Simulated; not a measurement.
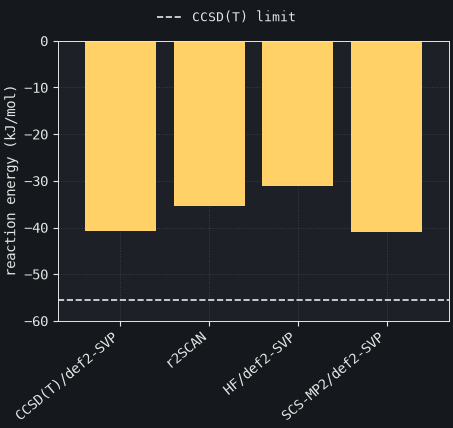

Electronic reaction energy of CH₂BrF (FCBr) + CH₄ (C) → C₂H₅Br (CCBr) + HF (F) (SMILES in brackets) at several levels (functionals in def2-TZVPP unless a basis is named), isolated molecules at PBE0-D4 triple-zeta geometries, minima by their frequencies, no zero-point or thermal terms. The line is frozen-core CCSD(T) at the basis limit (MP2 extrapolated from triple and quadruple zeta, plus CCSD(T) less MP2 in a smaller set). The distance of CCSD(T)/def2-SVP, HF/def2-SVP and SCS-MP2/def2-SVP to the limit includes basis error. The limit lies 4.8 kJ/mol from CCSD(T)/def2-TZVPP, so the line itself is uncertain by a part of that.

What range do the values span, the line included?

Answer. From −55.6 kJ/mol (CCSD(T) limit) to −31.0 kJ/mol (HF/def2-SVP).

Give the values.

Answer.
| level | kJ/mol | less CCSD(T) limit |
| --- | --- | --- |
| CCSD(T)/def2-SVP | −40.8 | 14.7 |
| r2SCAN | −35.3 | 20.2 |
| HF/def2-SVP | −31.0 | 24.5 |
| SCS-MP2/def2-SVP | −40.9 | 14.7 |
| CCSD(T) limit | −55.6 | 0.0 |

Caveats: no scalar relativity up to krypton; outer-core shells are correlated without core-valence functions, which makes the correlated values less sure.
